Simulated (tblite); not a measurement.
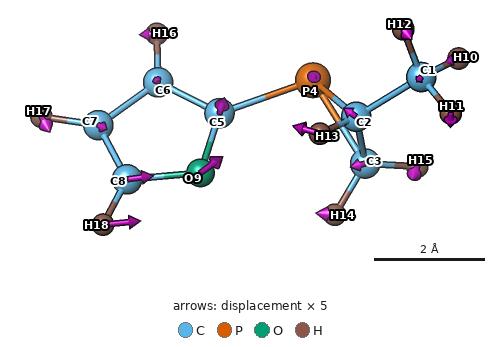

A relaxation of C7H9OP. The starting structure is drawn; purple arrows show the displacements, magnified 5 times. The two geometries are superimposed by the best rigid fit.

A ball-and-stick model, seen at a tilt.

All numbers below come from GFN2-xTB geometry optimisation, gas phase (tblite 0.8.0). 

What happened in the run?

Over 41 geometry steps the energy falls by 2.22 kcal/mol. The atom that moves furthest after the best rigid fit is H18 (0.14 Å). By element the largest moves are H 0.14 Å, O 0.12 Å, C 0.10 Å, P 0.07 Å. Near-neighbour distances that change, for instance: C2–P4 1.832 → 1.863 Å, C6–H16 1.096 → 1.071 Å, C3–P4 1.830 → 1.851 Å, P4–C5 1.832 → 1.813 Å. Among the angles between lasting bonds that change: C3–C2–H13 119.5° → 116.0°, P4–C5–O9 124.9° → 121.5°, P4–C5–C6 125.4° → 128.7°.

Timing: the GFN2-xTB geometry optimisation behind this (18 atoms in its input) took 0.3 s (wall time) on one thread of Intel Xeon Platinum 8488C, with a peak memory of 0.18 GiB. The host was shared with other jobs.
